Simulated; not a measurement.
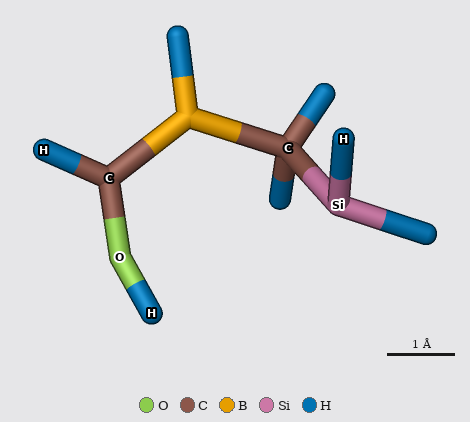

The structure as given in the input (stick view, seen at a tilt).

# Geometry relaxation of C2H7BOSi

System: C2H7BOSi.
Method: UKS PBE-D4/6-31G*.

It belongs to a series of runs on one base structure; here: end point B relaxed.

Input file
```yaml
crystal:
  periodic: [false, false, false]
  atoms:
    - { symbol: O, position_ang: [-2.2224, -0.2474, 0.4839] }
    - { symbol: C, position_ang: [-1.5896, 0.5104, 1.1831] }
    - { symbol: B, position_ang: [-0.1948, 0.9756, 0.7055] }
    - { symbol: C, position_ang: [0.5038, 0.5731, -0.7041] }
    - { symbol: Si, position_ang: [0.9078, -1.2534, -0.7286] }
    - { symbol: H, position_ang: [-1.9665, 0.8536, 2.1448] }
    - { symbol: H, position_ang: [0.4704, 1.7298, 1.4024] }
    - { symbol: H, position_ang: [-0.2839, 0.7739, -1.4994] }
    - { symbol: H, position_ang: [1.3403, 1.1848, -0.8645] }
    - { symbol: H, position_ang: [-2.36803, -1.01901, -0.11902] }
    - { symbol: H, position_ang: [1.894, -1.4977, 0.3601] }
    - { symbol: H, position_ang: [1.498, -1.5814, -2.0039] }
magnetization:
  spin_polarized: true
basis:
  gaussian: { orbitals: "6-31G*" }
hamiltonian:
  xc: pbe
  dispersion: d4
relax:
  f_tol: 0.02
  max_steps: 50
```

Machine: 2 threads of Arm Neoverse V2, 24 GiB of memory available, shared host.

Launch command:
```bash
dft run input.yaml --threads 2 --pin off --max-ram 3072MiB --backend cpu --events-out ev --progress --plain --runs-dir out
```

The program's output
```
The last accepted step is kept in [file] (removed where the run ends without a failure and the disk answers)
Engine: dft, aarch64-unknown-linux-gnu
Functional definition: PBE
  parameter kappa = 0.804
  parameter beta = 0.06672455060314922
  exchange = pbe_x(kappa = kappa, mu = beta*pi^2/3)
  correlation = pbe_c(beta = beta)
1124 factors; their error is unknown
mean field evaluation 1: about -12753.7297 eV, gradient 5.5e1 eV
mean field evaluation 2: about -12559.7818 eV, gradient 1.7e2 eV
mean field evaluation 4: about -12767.6440 eV, gradient 2.3e1 eV
mean field evaluation 8: about -12768.3308 eV, gradient 2.7e1 eV
mean field evaluation 16: about -12772.7550 eV, gradient 9.9e-6 eV
mean field evaluation 32: about -12773.2598 eV, gradient 5.7e0 eV
mean field evaluation 64: about -12773.4568 eV, gradient 2.3e-2 eV
mean field -12773.36984578 eV, -469.4126837312 hartree, gradient 1.4e-5 eV, S^2 1.002047; 6 other end points of the search recorded, 0 dependent functions left out
the calculation of the forces begins
reference -12773.36988201 eV, -469.4126850629 hartree; 23, 23 occupied and 70, 70 virtual orbitals, 1124 factors
relax step   1: F+E_penalty+E_count = -12773.62907256 eV  Δ(F+E_penalty+E_count) = +0.000e0 eV  max|allowed force component| = 7.526e0 eV/Å  Δτ_max = 0.0000 Å  (154 SCF iters, accepted)
these checks for a lower state are left out or cut short: starts, cluster_reference, orbital_swaps, neighbouring_geometries, increment
1124 factors; their error is unknown
mean field -12774.21336377 eV, -469.4436824457 hartree, gradient 1.6e-5 eV, S^2 1.002206; 0 other end points of the search recorded, 0 dependent functions left out
[... from here on the field's lines of each further geometry are left out, up to the last ...]
relax step   2: F+E_penalty+E_count = -12774.47172942 eV  Δ(F+E_penalty+E_count) = -8.427e-1 eV  max|allowed force component| = 3.909e0 eV/Å  Δτ_max = 0.1130 Å  (32 SCF iters, accepted)
relax step   3: F+E_penalty+E_count = -12774.93187646 eV  Δ(F+E_penalty+E_count) = -4.601e-1 eV  max|allowed force component| = 2.465e0 eV/Å  Δτ_max = 0.1336 Å  (32 SCF iters, accepted)
relax step   4: F+E_penalty+E_count = -12775.40237618 eV  Δ(F+E_penalty+E_count) = -4.705e-1 eV  max|allowed force component| = 1.014e0 eV/Å  Δτ_max = 0.2000 Å  (38 SCF iters, accepted)
relax step   5: F+E_penalty+E_count = -12775.51070145 eV  Δ(F+E_penalty+E_count) = -1.083e-1 eV  max|allowed force component| = 1.402e0 eV/Å  Δτ_max = 0.1947 Å  (32 SCF iters, accepted)
relax step   6: F+E_penalty+E_count = -12775.59013434 eV  Δ(F+E_penalty+E_count) = -7.943e-2 eV  max|allowed force component| = 5.288e-1 eV/Å  Δτ_max = 0.1543 Å  (32 SCF iters, accepted)
relax step   7: F+E_penalty+E_count = -12775.60355767 eV  Δ(F+E_penalty+E_count) = -1.342e-2 eV  max|allowed force component| = 3.114e-1 eV/Å  Δτ_max = 0.1917 Å  (33 SCF iters, accepted)
relax step   8: F+E_penalty+E_count = -12775.61261138 eV  Δ(F+E_penalty+E_count) = -9.054e-3 eV  max|allowed force component| = 1.458e-1 eV/Å  Δτ_max = 0.1044 Å  (32 SCF iters, accepted)
relax step   9: F+E_penalty+E_count = -12775.62160027 eV  Δ(F+E_penalty+E_count) = -8.989e-3 eV  max|allowed force component| = 8.511e-2 eV/Å  Δτ_max = 0.0626 Å  (32 SCF iters, accepted)
relax step  10: F+E_penalty+E_count = -12775.63028366 eV  Δ(F+E_penalty+E_count) = -8.683e-3 eV  max|allowed force component| = 2.539e-1 eV/Å  Δτ_max = 0.1572 Å  (32 SCF iters, accepted)
relax step  11: F+E_penalty+E_count = -12775.64104024 eV  Δ(F+E_penalty+E_count) = -1.076e-2 eV  max|allowed force component| = 5.208e-1 eV/Å  Δτ_max = 0.1996 Å  (33 SCF iters, accepted)
relax step  12: F+E_penalty+E_count = -12775.66466270 eV  Δ(F+E_penalty+E_count) = -2.362e-2 eV  max|allowed force component| = 6.159e-1 eV/Å  Δτ_max = 0.1873 Å  (34 SCF iters, accepted)
relax step  13: F+E_penalty+E_count = -12775.72556112 eV  Δ(F+E_penalty+E_count) = -6.090e-2 eV  max|allowed force component| = 4.850e-1 eV/Å  Δτ_max = 0.1920 Å  (35 SCF iters, accepted)
relax step  14: F+E_penalty+E_count = -12775.81510431 eV  Δ(F+E_penalty+E_count) = -8.954e-2 eV  max|allowed force component| = 2.672e-1 eV/Å  Δτ_max = 0.1908 Å  (42 SCF iters, accepted)
relax step  15: F+E_penalty+E_count = -12775.92071434 eV  Δ(F+E_penalty+E_count) = -1.056e-1 eV  max|allowed force component| = 2.580e-1 eV/Å  Δτ_max = 0.1951 Å  (52 SCF iters, accepted)
relax step  16: F+E_penalty+E_count = -12776.04423087 eV  Δ(F+E_penalty+E_count) = -1.235e-1 eV  max|allowed force component| = 3.283e-1 eV/Å  Δτ_max = 0.1952 Å  (107 SCF iters, accepted)
relax step  17: F+E_penalty+E_count = -12776.16110112 eV  Δ(F+E_penalty+E_count) = -1.169e-1 eV  max|allowed force component| = 3.080e-1 eV/Å  Δτ_max = 0.1952 Å  (37 SCF iters, accepted)
relax step  18: F+E_penalty+E_count = -12776.25631733 eV  Δ(F+E_penalty+E_count) = -9.522e-2 eV  max|allowed force component| = 3.104e-1 eV/Å  Δτ_max = 0.1951 Å  (36 SCF iters, accepted)
relax step  19: F+E_penalty+E_count = -12776.35740718 eV  Δ(F+E_penalty+E_count) = -1.011e-1 eV  max|allowed force component| = 5.586e-1 eV/Å  Δτ_max = 0.1951 Å  (36 SCF iters, accepted)
relax step  20: F+E_penalty+E_count = -12776.48911573 eV  Δ(F+E_penalty+E_count) = -1.317e-1 eV  max|allowed force component| = 7.258e-1 eV/Å  Δτ_max = 0.1923 Å  (35 SCF iters, accepted)
relax step  21: F+E_penalty+E_count = -12776.68026940 eV  Δ(F+E_penalty+E_count) = -1.912e-1 eV  max|allowed force component| = 8.506e-1 eV/Å  Δτ_max = 0.1943 Å  (39 SCF iters, accepted)
relax step  22: F+E_penalty+E_count = -12776.84874090 eV  Δ(F+E_penalty+E_count) = -1.685e-1 eV  max|allowed force component| = 1.263e0 eV/Å  Δτ_max = 0.1947 Å  (39 SCF iters, accepted)
relax step  23: F+E_penalty+E_count = -12776.92978252 eV  Δ(F+E_penalty+E_count) = -8.104e-2 eV  max|allowed force component| = 1.297e0 eV/Å  Δτ_max = 0.1672 Å  (32 SCF iters, accepted)
relax step  24: F+E_penalty+E_count = -12776.89369117 eV  Δ(F+E_penalty+E_count) = +3.609e-2 eV  max|allowed force component| = 1.311e0 eV/Å  Δτ_max = 0.2000 Å  (39 SCF iters, rejected (line search))
relax step  25: F+E_penalty+E_count = -12777.02245817 eV  Δ(F+E_penalty+E_count) = -9.268e-2 eV  max|allowed force component| = 4.177e-1 eV/Å  Δτ_max = 0.0951 Å  (32 SCF iters, accepted)
relax step  26: F+E_penalty+E_count = -12777.04539602 eV  Δ(F+E_penalty+E_count) = -2.294e-2 eV  max|allowed force component| = 2.015e-1 eV/Å  Δτ_max = 0.0975 Å  (33 SCF iters, accepted)
relax step  27: F+E_penalty+E_count = -12777.05167817 eV  Δ(F+E_penalty+E_count) = -6.282e-3 eV  max|allowed force component| = 1.618e-1 eV/Å  Δτ_max = 0.0519 Å  (33 SCF iters, accepted)
relax step  28: F+E_penalty+E_count = -12777.05406927 eV  Δ(F+E_penalty+E_count) = -2.391e-3 eV  max|allowed force component| = 1.109e-1 eV/Å  Δτ_max = 0.0590 Å  (33 SCF iters, accepted)
relax step  29: F+E_penalty+E_count = -12777.05587857 eV  Δ(F+E_penalty+E_count) = -1.809e-3 eV  max|allowed force component| = 2.940e-2 eV/Å  Δτ_max = 0.0260 Å  (34 SCF iters, accepted)
relax step  30: F+E_penalty+E_count = -12777.05616720 eV  Δ(F+E_penalty+E_count) = -2.886e-4 eV  max|allowed force component| = 2.041e-2 eV/Å  Δτ_max = 0.0080 Å  (27 SCF iters, accepted)
relax step  31: F+E_penalty+E_count = -12777.05586043 eV  Δ(F+E_penalty+E_count) = +3.068e-4 eV  max|allowed force component| = 1.377e-1 eV/Å  Δτ_max = 0.0168 Å  (34 SCF iters, rejected (line search))
the calculation of the forces begins
reference -12776.79156514 eV, -469.5384295986 hartree; 23, 23 occupied and 70, 70 virtual orbitals, 1124 factors
relax step  32: F+E_penalty+E_count = -12777.05632788 eV  Δ(F+E_penalty+E_count) = -1.607e-4 eV  max|allowed force component| = 8.452e-3 eV/Å  Δτ_max = 0.0082 Å  (34 SCF iters, accepted)
1124 factors; their error is unknown
mean field evaluation 352: about -12776.7915 eV, gradient 6.5e-5 eV
```

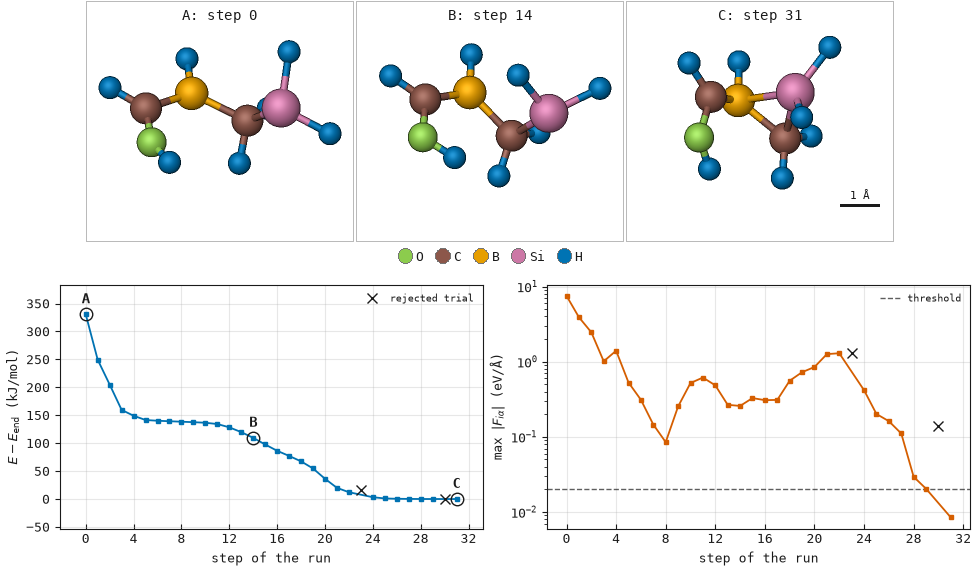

Frames of the relaxation (ball-and-stick view, seen at an oblique angle) above the curves, on which the letters mark them (the first geometry is step 0 here and step 1 in the log).

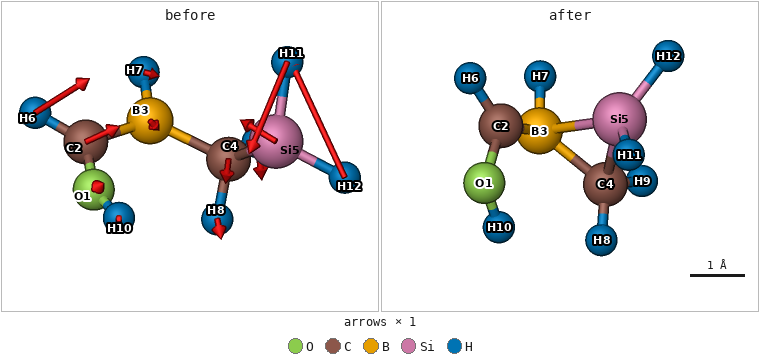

Before (left) and after (right) the relaxation, at one scale (ball-and-stick view, seen at an oblique angle). The red arrows give the displacements, at true length. The atom that moves furthest after the best rigid fit is H12 (2.55 Å). By element the largest moves are H 2.55 Å, Si 0.87 Å, C 0.77 Å, O 0.39 Å, B 0.30 Å. Among the contacts that change: B3–Si5 2.871 → 2.077 Å, O1–C2 1.210 → 1.392 Å, C4–Si5 1.871 → 1.926 Å, Si5–H12 1.443 → 1.497 Å. New bonds form: B3–Si5 (2.87 → 2.08 Å). Among the angles that change: C2–O1–H10 156.5° → 107.1°, B3–C4–Si5 110.3° → 71.8°, B3–C4–H8 105.4° → 121.8°. The energy falls by 330.7 kJ/mol in 31 geometry steps. The largest force component goes from 7.5 to 0.0085 eV/Å. The line search rejected the trial steps at points 23, 30 (counted from 0) and went back. (Atoms are counted from 1 in the order of the input.)

```
mean field -12776.79153330 eV, -469.5384284283 hartree, gradient 1.3e-5 eV, S^2 0.000000; 1 other end points of the search recorded, 0 dependent functions left out
the calculation of the forces begins
reference -12776.79156514 eV, -469.5384295986 hartree; 23, 23 occupied and 70, 70 virtual orbitals, 1124 factors
Total energy: -12777.05635973 eV, -469.5481606202 hartree
Atom 0 at    -2.044896    -0.506385     0.754844 Å, force    -0.006627    -0.004219    -0.001620 eV/Å
Atom 1 at    -0.879797     0.129851     1.172339 Å, force     0.007890     0.007262    -0.007478 eV/Å
Atom 2 at    -0.051460     1.114071     0.360730 Å, force    -0.001433     0.005523     0.008452 eV/Å
Atom 3 at     0.151184     0.740386    -1.162480 Å, force     0.005775    -0.001249     0.000951 eV/Å
Atom 4 at     0.689637    -0.771239    -0.096842 Å, force    -0.003514    -0.003982     0.000047 eV/Å
Atom 5 at    -0.780050     0.020055     2.259042 Å, force    -0.000638    -0.002664     0.005702 eV/Å
Atom 6 at     0.825270     1.692500     0.961002 Å, force    -0.000967    -0.001274    -0.002365 eV/Å
Atom 7 at    -0.695381     0.459975    -1.809773 Å, force    -0.001726     0.001650    -0.002028 eV/Å
Atom 8 at     0.914750     1.287512    -1.727382 Å, force    -0.003457    -0.003730    -0.001589 eV/Å
Atom 9 at    -2.266301    -0.151273    -0.131925 Å, force     0.000758     0.000465     0.000560 eV/Å
Atom 10 at    -0.021279    -2.045157    -0.400637 Å, force     0.003355     0.001779    -0.001006 eV/Å
Atom 11 at     2.147392    -0.968006     0.181361 Å, force     0.000584     0.000438     0.000373 eV/Å
Dipole moment:    -0.027908    -0.038639    -0.218862 e Å
```

Trajectory as extended XYZ (Å, eV, eV/Å), 9 of the 32 frames kept, from step=1 to step=32
```
12
Properties=species:S:1:pos:R:3:forces:R:3 step=1 energy=-12773.62907
O    -2.2224   -0.2474    0.4839   -7.5260  -5.6612  -4.3162
C    -1.5896    0.5104    1.1831    7.1730   4.5031   2.4391
B    -0.1948    0.9756    0.7055    0.8082   0.6102   0.2144
C     0.5038    0.5731   -0.7041   -3.6085  -0.5579   0.6624
Si    0.9078   -1.2534   -0.7286   -0.1935   0.6196   0.7305
H    -1.9665    0.8536    2.1448   -0.8919  -0.1380   0.4422
H     0.4704    1.7298    1.4024   -0.2688  -0.1593   0.0830
H    -0.2839    0.7739   -1.4994    0.7302  -0.1759   0.3260
H     1.3403    1.1848   -0.8645    1.6880   0.9928  -0.4521
H    -2.3680   -1.0190   -0.1190    1.4378   0.9400   0.7508
H     1.8940   -1.4977    0.3601    0.1518  -0.3451   0.2263
H     1.4980   -1.5814   -2.0039    0.4997  -0.6284  -1.1064
12
Properties=species:S:1:pos:R:3:forces:R:3 step=5 energy=-12775.51070
O    -2.3275   -0.4559    0.6382    1.3908   0.0157  -1.4016
C    -1.5271    0.5319    1.1660   -0.8559  -0.6043   0.4370
B    -0.1574    1.0176    0.7183   -0.1641   0.0220  -0.1324
C     0.4127    0.6536   -0.7067    0.2803  -0.1131  -0.0890
Si    0.8503   -1.2016   -0.7357    0.0164   0.0052  -0.0920
H    -2.0690    0.8932    2.0598    0.2995   0.0618  -0.1127
H     0.4646    1.6829    1.5074    0.0070   0.0660   0.0018
H    -0.3393    0.8165   -1.4967   -0.0711  -0.0090  -0.1377
H     1.3285    1.2125   -1.0001   -0.1685  -0.0557   0.1463
H    -1.8390   -0.8590   -0.1815   -0.6813   0.5958   1.3219
H     1.7209   -1.6083    0.4203   -0.0272  -0.0127  -0.0075
H     1.4714   -1.6813   -2.0289   -0.0259   0.0283   0.0659
12
Properties=species:S:1:pos:R:3:forces:R:3 step=9 energy=-12775.62160
O    -2.2884   -0.3878    0.5965   -0.0131   0.0035   0.0247
C    -1.4973    0.5048    1.2382    0.0456   0.0348   0.0190
B    -0.1739    1.0224    0.6966    0.0256  -0.0319  -0.0159
C     0.3222    0.6032   -0.7492   -0.0684   0.0698  -0.0240
Si    0.8472   -1.2364   -0.7792    0.0851  -0.0582  -0.0099
H    -1.9532    0.7652    2.2022    0.0018  -0.0083  -0.0113
H     0.5129    1.7045    1.4170   -0.0081   0.0070  -0.0036
H    -0.4335    0.7497   -1.5475    0.0028  -0.0331   0.0552
H     1.2157    1.1767   -1.0588    0.0241  -0.0051   0.0080
H    -1.8305   -0.6517   -0.2368    0.0025  -0.0301  -0.0514
H     1.4938   -1.6806    0.5114   -0.0673   0.0297  -0.0705
H     1.7741   -1.5678   -1.9301   -0.0305   0.0219   0.0797
12
Properties=species:S:1:pos:R:3:forces:R:3 step=13 energy=-12775.72556
O    -2.1850   -0.4412    0.6374    0.1095   0.0594  -0.0738
C    -1.3537    0.4258    1.2627   -0.0382  -0.0742  -0.0160
B    -0.0922    0.9967    0.6310    0.1374  -0.0912  -0.0454
C     0.2309    0.6654   -0.8792   -0.2019   0.2337  -0.1324
Si    0.7849   -1.1774   -0.8597    0.4850  -0.2380   0.3036
H    -1.7249    0.6098    2.2810    0.0350  -0.0261  -0.0581
H     0.6598    1.6452    1.3175    0.0253  -0.0732  -0.0226
H    -0.6023    0.8040   -1.5950    0.0345  -0.0265   0.0815
H     1.0965    1.2300   -1.2721   -0.0574  -0.0502  -0.0119
H    -1.8188   -0.6244   -0.2643   -0.0606   0.0273   0.0961
H     0.8025   -1.7587    0.5636   -0.0860   0.1590  -0.3952
H     2.1912   -1.3729   -1.4626   -0.3824   0.1001   0.2741
12
Properties=species:S:1:pos:R:3:forces:R:3 step=17 energy=-12776.16110
O    -2.1532   -0.3864    0.6015    0.0493   0.0600   0.0247
C    -1.1829    0.3089    1.2239    0.0723  -0.0604  -0.0888
B     0.0808    0.8261    0.5538   -0.0826   0.1314   0.0313
C     0.1096    0.7300   -1.0150    0.0565  -0.1938  -0.0109
Si    0.8162   -1.0494   -0.7622    0.2001   0.0380   0.1997
H    -1.4907    0.4743    2.2672    0.0916  -0.0480  -0.0156
H     0.9237    1.3805    1.2115    0.0576  -0.0705  -0.0573
H    -0.8239    0.7875   -1.5955   -0.0148  -0.0168   0.0286
H     0.9112    1.2897   -1.5213   -0.0694  -0.0024  -0.0360
H    -1.8605   -0.5673   -0.3243   -0.0632   0.0354   0.0222
H     0.3173   -1.7417    0.4983   -0.0292   0.0277  -0.3080
H     2.3415   -1.0499   -0.7776   -0.2683   0.0994   0.2103
12
Properties=species:S:1:pos:R:3:forces:R:3 step=20 energy=-12776.48912
O    -2.1564   -0.3419    0.6669    0.0414  -0.0368  -0.2448
C    -1.0834    0.2687    1.2192    0.1075   0.0386  -0.0238
B     0.1001    0.8501    0.4825   -0.1225  -0.0727   0.1850
C     0.0871    0.7264   -1.0909    0.1909  -0.2262  -0.3087
Si    0.9035   -0.9216   -0.5838   -0.5114   0.0091   0.7258
H    -1.2518    0.3298    2.3091    0.1045  -0.0876  -0.1538
H     0.9808    1.3985    1.0949   -0.0272   0.0771  -0.0200
H    -0.8594    0.6534   -1.6546    0.0916  -0.0433   0.0111
H     0.8230    1.3250   -1.6478   -0.0877   0.0203  -0.0051
H    -2.0155   -0.4018   -0.3141   -0.0679   0.1206   0.3783
H     0.0960   -2.0065    0.1354    0.3657   0.2916  -0.5183
H     2.3650   -0.8779   -0.2567   -0.0849  -0.0906  -0.0258
12
Properties=species:S:1:pos:R:3:forces:R:3 step=24 energy=-12776.89369 accepted=F
O    -2.1472   -0.3722    0.7912    0.5126  -0.5314  -0.6796
C    -0.8892    0.0733    1.1781   -0.4600   1.3113  -0.0762
B    -0.0384    1.0601    0.3829   -0.1891  -0.0541  -0.1033
C     0.1737    0.7220   -1.1684   -0.4577   0.1375   0.0740
Si    0.7441   -0.7671   -0.1517    0.0398  -0.6204   0.2436
H    -0.8295    0.0069    2.2706    0.1942  -0.1971  -0.0011
H     0.8052    1.6808    0.9836    0.1084  -0.1127   0.0297
H    -0.6576    0.4025   -1.8224   -0.0463   0.1572   0.0697
H     0.8758    1.3550   -1.7213    0.1486  -0.1429   0.0105
H    -2.2490   -0.1371   -0.1695   -0.0306  -0.0350   0.5590
H    -0.0022   -2.0626   -0.2914    0.0926   0.1570  -0.2283
H     2.2035   -0.9594    0.0785    0.0876  -0.0693   0.1019
12
Properties=species:S:1:pos:R:3:forces:R:3 step=28 energy=-12777.05407
O    -2.0473   -0.5128    0.7720   -0.0007  -0.0215   0.0654
C    -0.8822    0.1341    1.1724    0.0156  -0.0231  -0.0548
B    -0.0571    1.1138    0.3526    0.0407   0.0459   0.1109
C     0.1555    0.7473   -1.1663   -0.0119  -0.0396  -0.0900
Si    0.6859   -0.7692   -0.1014    0.0065   0.0569   0.0251
H    -0.7674    0.0276    2.2580   -0.0300   0.0068   0.0064
H     0.8299    1.6863    0.9476   -0.0481  -0.0125   0.0100
H    -0.6823    0.4779   -1.8294   -0.0097  -0.0219   0.0126
H     0.9255    1.3003   -1.7153    0.0219  -0.0033  -0.0168
H    -2.2722   -0.1915   -0.1257    0.0147   0.0503  -0.0260
H    -0.0379   -2.0348   -0.3970   -0.0058  -0.0382  -0.0256
H     2.1386   -0.9769    0.1928    0.0068   0.0000  -0.0172
12
Properties=species:S:1:pos:R:3:forces:R:3 step=32 energy=-12777.05633
O    -2.0449   -0.5064    0.7548   -0.0066  -0.0042  -0.0016
C    -0.8798    0.1299    1.1723    0.0079   0.0073  -0.0075
B    -0.0515    1.1141    0.3607   -0.0014   0.0055   0.0085
C     0.1512    0.7404   -1.1625    0.0058  -0.0012   0.0010
Si    0.6896   -0.7712   -0.0968   -0.0035  -0.0040   0.0000
H    -0.7801    0.0201    2.2590   -0.0006  -0.0027   0.0057
H     0.8253    1.6925    0.9610   -0.0010  -0.0013  -0.0024
H    -0.6954    0.4600   -1.8098   -0.0017   0.0016  -0.0020
H     0.9147    1.2875   -1.7274   -0.0035  -0.0037  -0.0016
H    -2.2663   -0.1513   -0.1319    0.0008   0.0005   0.0006
H    -0.0213   -2.0452   -0.4006    0.0034   0.0018  -0.0010
H     2.1474   -0.9680    0.1814    0.0006   0.0004   0.0004
```

Key numbers

```json
{"quantity": "outcome", "value": "converged"}
{"quantity": "total energy", "value": "−12777.0564 eV"}
{"quantity": "mean-field energy", "value": "−12776.7916 eV"}
{"quantity": "largest force (length of the vector) at the end", "value": "0.013 eV/Å"}
{"quantity": "wall time", "value": "1.9 min (CPU time 3.7 min)"}
{"quantity": "peak memory", "value": "0.22 GiB"}
```
